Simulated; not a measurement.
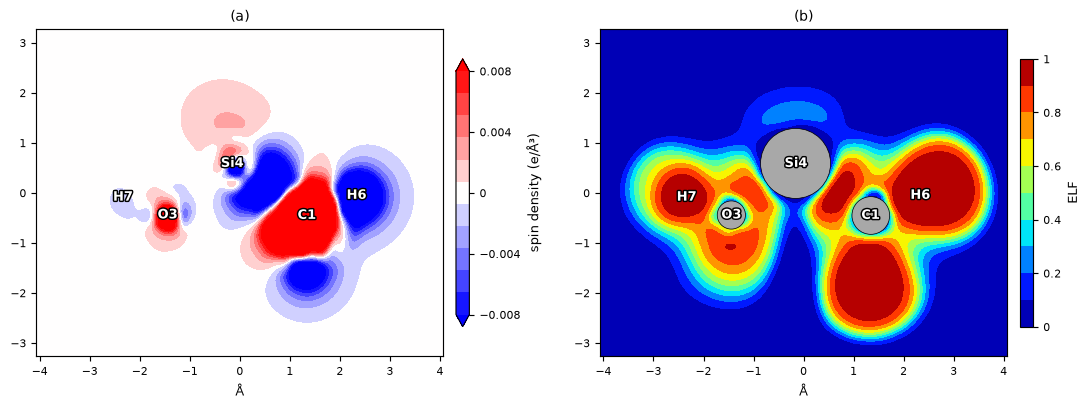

CH4FOSi (doublet). (a) spin density; (b) electron localisation function on the plane of atoms Si4, O3 and H7. Grey discs cover the atomic cores in the ELF map.

Geometry: B3LYP-D3(BJ)/6-311G**.

Computed with an electronic-structure code, isolated molecule in a Gaussian basis; Kohn-Sham density functional theory, functional PBE0.

The calculation's input:

```
crystal:
  periodic: [false, false, false]
  atoms:
    - {symbol: C, position_ang: [-0.518118, -0.061421, 1.130174]}
    - {symbol: F, position_ang: [2.058912, 1.099796, 0.788311]}
    - {symbol: O, position_ang: [1.167981, -0.658595, -1.008017]}
    - {symbol: Si, position_ang: [0.744151, 0.590099, -0.022017]}
    - {symbol: H, position_ang: [-0.701428, -1.125207, 1.239811]}
    - {symbol: H, position_ang: [-1.118715, 0.583584, 1.763438]}
    - {symbol: H, position_ang: [1.835595, -0.522655, -1.683304]}
    - {symbol: H, position_ang: [0.285693, 1.779589, -0.772486]}
basis:
  gaussian:
    orbitals: def2-TZVPD
total_charge: 0
magnetization:
  spin_polarized: true
  initial_magnetization: 1
hamiltonian:
  xc: pbe0
output: {forces: true, orbitals: {seedname: orbitals}}
```

Command:

```sh
dft run input.yaml --threads 2 --pin off --max-ram 4350MiB --events-out events.jsonl --progress --plain --runs-dir runs
```

### Describe what can be read from this map.

- The section cuts through C, O, Si and H sites.
- Si–O (1.65 Å): the ELF peaks at about 0.85 between the atoms (a shared but strongly polarised pair).
- C–Si (1.83 Å): the ELF peaks at about 0.95 between the atoms; a covalent bond.
- O–H (0.96 Å): the ELF climbs to about 1 towards the hydrogen, as it does in any bond to H: a covalent bond by its length.
- C–H (1.09 Å): the ELF climbs to about 1 towards the hydrogen (a covalent bond by its length).
- The ELF also peaks beside O3, away from the bonds: non-bonding electrons, paired or unpaired.
- The unpaired spin (1 electron) lies mostly on C1 (about 0.8) and Si4 (about 0.1), in electrons by Hirshfeld's partition.

Run time: the run behind this (8 atoms in its input) took 24 s (wall time) on 2 threads of AMD EPYC (Zen 3). The host was shared with other jobs. The program was a development build.
